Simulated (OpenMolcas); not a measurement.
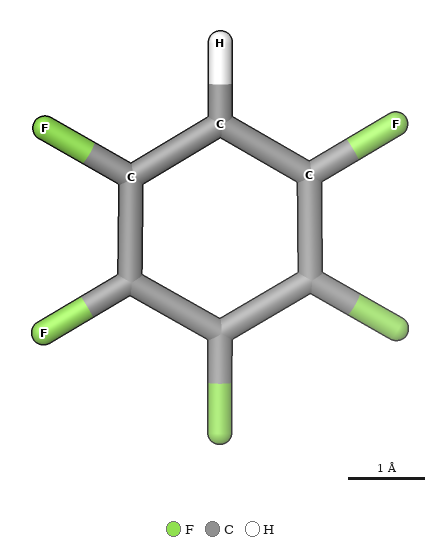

**Figure 1.** The input geometry (stick view, seen on its broad side). Bond lengths as drawn: C–C 1.38 to 1.39 Å, C–F 1.33 Å and C–H 1.08 Å.

**C6HF5: single-point calculation (part 1 of 2)**

- system: C6HF5 (pentafluorobenzene), SMILES Fc1cc(F)c(F)c(F)c1F
- method: CASPT2/ANO-S-VDZ (OpenMolcas 26.06)

The geometry comes from this level: GFN2-xTB.

What the program printed
```
--- Start Module: gateway ---

                                              &GATEWAY

                       available to each process: 1.9 GB of memory, 1 thread

++    Symmetry information:
      ---------------------

                    Character Table for C1

                             E
                    a        1  x, y, xy, Rz, z, xz, Ry, yz, Rx, I
--

++    Basis set information:
      ----------------------

      Basis set label: F.ANO-S...3S2P.

      Electronic valence basis set:
      ------------------
      Associated Effective Charge   9.000000 au
      Associated Actual Charge      9.000000 au
      Nuclear Model: Point charge

      Shell  nPrim  nBasis  Cartesian Spherical Contaminant
         s      10       3        X
         p       6       2        X

      Basis set label: C.ANO-S...3S2P.

      Electronic valence basis set:
      ------------------
      Associated Effective Charge   6.000000 au
      Associated Actual Charge      6.000000 au
      Nuclear Model: Point charge

      Shell  nPrim  nBasis  Cartesian Spherical Contaminant
         s      10       3        X
         p       6       2        X

      Basis set label: F.ANO-S...3S2P.

      Electronic valence basis set:
      ------------------
      Associated Effective Charge   9.000000 au
      Associated Actual Charge      9.000000 au
      Nuclear Model: Point charge

      Shell  nPrim  nBasis  Cartesian Spherical Contaminant
         s      10       3        X
         p       6       2        X

      Basis set label: C.ANO-S...3S2P.

      Electronic valence basis set:
      ------------------
      Associated Effective Charge   6.000000 au
      Associated Actual Charge      6.000000 au
      Nuclear Model: Point charge

      Shell  nPrim  nBasis  Cartesian Spherical Contaminant
         s      10       3        X
         p       6       2        X

      Basis set label: F.ANO-S...3S2P.

      Electronic valence basis set:
      ------------------
      Associated Effective Charge   9.000000 au
      Associated Actual Charge      9.000000 au
      Nuclear Model: Point charge

      Shell  nPrim  nBasis  Cartesian Spherical Contaminant
         s      10       3        X
         p       6       2        X

      Basis set label: C.ANO-S...3S2P.

      Electronic valence basis set:
      ------------------
      Associated Effective Charge   6.000000 au
      Associated Actual Charge      6.000000 au
      Nuclear Model: Point charge

      Shell  nPrim  nBasis  Cartesian Spherical Contaminant
         s      10       3        X
         p       6       2        X

      Basis set label: F.ANO-S...3S2P.

      Electronic valence basis set:
      ------------------
      Associated Effective Charge   9.000000 au
      Associated Actual Charge      9.000000 au
      Nuclear Model: Point charge

      Shell  nPrim  nBasis  Cartesian Spherical Contaminant
         s      10       3        X
         p       6       2        X

      Basis set label: C.ANO-S...3S2P.

      Electronic valence basis set:
      ------------------
      Associated Effective Charge   6.000000 au
      Associated Actual Charge      6.000000 au
      Nuclear Model: Point charge

      Shell  nPrim  nBasis  Cartesian Spherical Contaminant
         s      10       3        X
         p       6       2        X

      Basis set label: F.ANO-S...3S2P.

      Electronic valence basis set:
      ------------------
      Associated Effective Charge   9.000000 au
      Associated Actual Charge      9.000000 au
      Nuclear Model: Point charge

      Shell  nPrim  nBasis  Cartesian Spherical Contaminant
         s      10       3        X
         p       6       2        X

      Basis set label: H.ANO-S...2S.

      Electronic valence basis set:
      ------------------
      Associated Effective Charge   1.000000 au
      Associated Actual Charge      1.000000 au
      Nuclear Model: Point charge

      Shell  nPrim  nBasis  Cartesian Spherical Contaminant
         s       7       2        X
--

++    Molecular structure info:
      -------------------------

                    ************************************************
                    **** Cartesian Coordinates / bohr, angstrom ****
                    ************************************************

     Center  Label                x              y              z                     x              y              z
        1      F1               3.892722      -3.369986       0.050928              2.059940      -1.783320       0.026950
        2      C2               1.998877      -1.708879       0.015609              1.057760      -0.904300       0.008260
        3      C3               2.314707       0.574968      -1.217380              1.224890       0.304260      -0.644210
        4      C4               0.341568       2.290065      -1.247068              0.180750       1.211850      -0.659920
        5      F5               0.633909       4.493863      -2.431983              0.335450       2.378050      -1.286950
        6      C6              -1.943054       1.749244      -0.058260             -1.028220       0.925660      -0.030830
        7      F7              -3.837637       3.408537      -0.091878             -2.030790       1.803720      -0.048620
        8      C8              -2.238362      -0.556241       1.177847             -1.184490      -0.294350       0.623290
        9      F9              -4.413966      -1.095040       2.320716             -2.335770      -0.579470       1.228070
       10      C10             -0.265941      -2.297964       1.220272             -0.140730      -1.216030       0.645740
       11      F11             -0.557979      -4.501422       2.404620             -0.295270      -2.382050       1.272470
       12      H12              4.075157       1.012855      -2.143403              2.156480       0.535980      -1.134240

                    ***************************************
                    *    InterNuclear Distances / bohr    *
                    ***************************************

               1 F1            2 C2            3 C3            4 C4            5 F5            6 C6
    1 F1       0.000000
    2 C2       2.519360        0.000000
    3 C3       4.434118        2.614569        0.000000
    4 C4       6.806737        4.509166        2.614520        0.000000
    5 F5       8.867065        6.806457        4.433743        2.519169        0.000000
    6 C6       7.763680        5.244320        4.566291        2.631587        4.450644        0.000000
    7 F7      10.282375        7.763014        6.866382        4.477856        5.162242        2.518695
    8 C8       6.839394        4.542418        5.267559        4.542874        6.839910        2.632571
    9 F9       8.906648        6.842139        7.783449        6.841280        8.905336        4.455881
   10 C10      4.450964        2.632040        4.566796        5.244696        7.763865        4.563687
   11 F11      5.160306        4.476961        6.865927        7.763266       10.282436        6.859667
   12 H12      4.904862        4.047235        2.036774        4.046525        4.903354        6.411626

               7 F7            8 C8            9 F9           10 C10          11 F11          12 H12
    7 F7       0.000000
    8 C8       4.459747        0.000000
    9 F9       5.141495        2.515890        0.000000
   10 C10      6.858782        2.631699        4.456917        0.000000
   11 F11      8.919423        4.460169        5.145786        2.518570        0.000000
   12 H12      8.518236        7.304333        9.820223        6.412563        8.518082        0.000000

                    *******************************************
                    *    InterNuclear Distances / angstrom    *
                    *******************************************

               1 F1            2 C2            3 C3            4 C4            5 F5            6 C6
    1 F1       0.000000
    2 C2       1.333188        0.000000
    3 C3       2.346434        1.383570        0.000000
    4 C4       3.601970        2.386148        1.383544        0.000000
    5 F5       4.692249        3.601822        2.346236        1.333087        0.000000
    6 C6       4.108363        2.775175        2.416377        1.392576        2.355179        0.000000
    7 F7       5.441198        4.108010        3.633533        2.369579        2.731741        1.332836
    8 C8       3.619251        2.403744        2.787472        2.403986        3.619524        1.393096
    9 F9       4.713195        3.620704        4.118824        3.620250        4.712501        2.357951
   10 C10      2.355349        1.392815        2.416645        2.775374        4.108461        2.414999
   11 F11      2.730716        2.369106        3.633292        4.108144        5.441231        3.629980
   12 H12      2.595541        2.141705        1.077814        2.141329        2.594743        3.392886

               7 F7            8 C8            9 F9           10 C10          11 F11          12 H12
    7 F7       0.000000
    8 C8       2.359997        0.000000
    9 F9       2.720762        1.331352        0.000000
   10 C10      3.629511        1.392635        2.358499        0.000000
   11 F11      4.719955        2.360220        2.723033        1.332770        0.000000
   12 H12      4.507656        3.865287        5.196638        3.393382        4.507575        0.000000

                    **************************************
                    *    Valence Bond Angles / degree    *
                    **************************************
                          Atom centers                 Phi
                      1 F1       2 C2       3 C3       119.46
                      1 F1       2 C2      10 C10      119.53
                      3 C3       2 C2      10 C10      121.02
                      2 C2       3 C3       4 C4       119.16
                      2 C2       3 C3      12 H12      120.44
                      4 C4       3 C3      12 H12      120.40
                      3 C3       4 C4       5 F5       119.45
                      3 C3       4 C4       6 C6       121.01
                      5 F5       4 C4       6 C6       119.54
                      4 C4       6 C6       7 F7       120.77
                      4 C4       6 C6       8 C8       119.31
                      7 F7       6 C6       8 C8       119.92
                      6 C6       8 C8       9 F9       119.86
                      6 C6       8 C8      10 C10      120.20
                      9 F9       8 C8      10 C10      119.94
                      2 C2      10 C10      8 C8       119.30
                      2 C2      10 C10     11 F11      120.72
                      8 C8      10 C10     11 F11      119.98

           ***************************************************************
           *              Valence Dihedral Angles / degree               *
           ***************************************************************
                    Atom centers                       Phi1     Phi2     Theta
           1 F1       2 C2       3 C3       4 C4        119.46   119.16   179.99
           1 F1       2 C2       3 C3      12 H12       119.46   120.44     0.00
          10 C10      2 C2       3 C3      12 H12       121.02   120.44   179.98
           1 F1       2 C2      10 C10      8 C8        119.53   119.30   180.00
           1 F1       2 C2      10 C10     11 F11       119.53   120.72    -0.02
           3 C3       2 C2      10 C10      8 C8        121.02   119.30     0.02
           3 C3       2 C2      10 C10     11 F11       121.02   120.72   180.00
           4 C4       3 C3       2 C2      10 C10       119.16   121.02    -0.03
           2 C2       3 C3       4 C4       5 F5        119.16   119.45  -180.00
           2 C2       3 C3       4 C4       6 C6        119.16   121.01     0.02
           5 F5       4 C4       3 C3      12 H12       119.45   120.40    -0.01
           6 C6       4 C4       3 C3      12 H12       121.01   120.40  -179.99
           3 C3       4 C4       6 C6       7 F7        121.01   120.77   179.98
           3 C3       4 C4       6 C6       8 C8        121.01   119.31     0.00
           5 F5       4 C4       6 C6       7 F7        119.54   120.77    -0.01
           5 F5       4 C4       6 C6       8 C8        119.54   119.31  -179.98
           4 C4       6 C6       8 C8       9 F9        119.31   119.86  -179.98
           4 C4       6 C6       8 C8      10 C10       119.31   120.20    -0.01
           7 F7       6 C6       8 C8       9 F9        119.92   119.86     0.04
           7 F7       6 C6       8 C8      10 C10       119.92   120.20  -179.99
           6 C6       8 C8      10 C10     11 F11       120.20   119.98  -179.98
           9 F9       8 C8      10 C10     11 F11       119.94   119.98    -0.01
           2 C2      10 C10      8 C8       6 C6        119.30   120.20     0.00
           2 C2      10 C10      8 C8       9 F9        119.30   119.94   179.97
--

            Nuclear Potential Energy            622.73548256 au

--- Stop Module: gateway /rc=_RC_ALL_IS_WELL_ ---

--- Start Module: seward ---

                                              &SEWARD

                       available to each process: 1.9 GB of memory, 1 thread

               SEWARD will generate:
                  Multipole Moment integrals up to order  2
                  Kinetic Energy integrals
                  Nuclear Attraction integrals (point charge)
                  One-Electron Hamiltonian integrals
                  Velocity integrals
                  Orbital angular momentum around ( -0.4451  -0.1106   0.2341 )
                  Velocity quadrupole around ( -0.4451  -0.1106   0.2341 )
                  RI decomposed two-electron repulsion integrals stored Cholesky style
                   - acCD auxiliary basis
                   - CD Threshold:   1.00E-04

                   Integrals are discarded if absolute value <: 1.00E-14
                   Integral cutoff threshold is set to       <: 1.00E-16

            Nuclear Potential Energy            622.73548256 au

      Basis set specifications :
      Symmetry species         a
      Basis functions          101

--- Stop Module: seward /rc=_RC_ALL_IS_WELL_ ---
--- Module seward spent 1 second ---

--- Start Module: rasscf ---

                                              &RASSCF

                       available to each process: 1.9 GB of memory, 1 thread

      Header of the ONEINT file:
      --------------------------

      OrdInt status: non-squared

      Cartesian coordinates in angstrom:
      -----------------------------------------------------
      No.  Label        X            Y            Z
      -----------------------------------------------------
       1   F1         2.05994000  -1.78332000   0.02695000
       2   C2         1.05776000  -0.90430000   0.00826000
       3   C3         1.22489000   0.30426000  -0.64421000
       4   C4         0.18075000   1.21185000  -0.65992000
       5   F5         0.33545000   2.37805000  -1.28695000
       6   C6        -1.02822000   0.92566000  -0.03083000
       7   F7        -2.03079000   1.80372000  -0.04862000
       8   C8        -1.18449000  -0.29435000   0.62329000
       9   F9        -2.33577000  -0.57947000   1.22807000
      10   C10       -0.14073000  -1.21603000   0.64574000
      11   F11       -0.29527000  -2.38205000   1.27247000
      12   H12        2.15648000   0.53598000  -1.13424000
      -----------------------------------------------------
      Nuclear repulsion energy =  622.73548256

++    Wave function specifications:
      -----------------------------

      Number of closed shell electrons          76
      Number of electrons in active shells       6
      Max number of holes in RAS1 space          0
      Max nr of electrons in RAS3 space          0
      Number of inactive orbitals               38
      Number of active orbitals                  6
      Number of secondary orbitals              57
      Spin quantum number                      0.0
      State symmetry                             1
--

++    Orbital specifications:
      -----------------------

      Symmetry species                           1
                                                 a
      Frozen orbitals                            0
      Inactive orbitals                         38
      Active orbitals                            6
      RAS1 orbitals                              0
      RAS2 orbitals                              6
      RAS3 orbitals                              0
      Secondary orbitals                        57
      Deleted orbitals                           0
      Number of basis functions                101
--

++    CI expansion specifications:
      ----------------------------
```

Run time: the OpenMolcas run behind this (12 atoms in its input) needed 7.5 s on one thread of Arm Neoverse V2. Command: `pymolcas step3.input > step3.log`. The host was shared with other jobs.
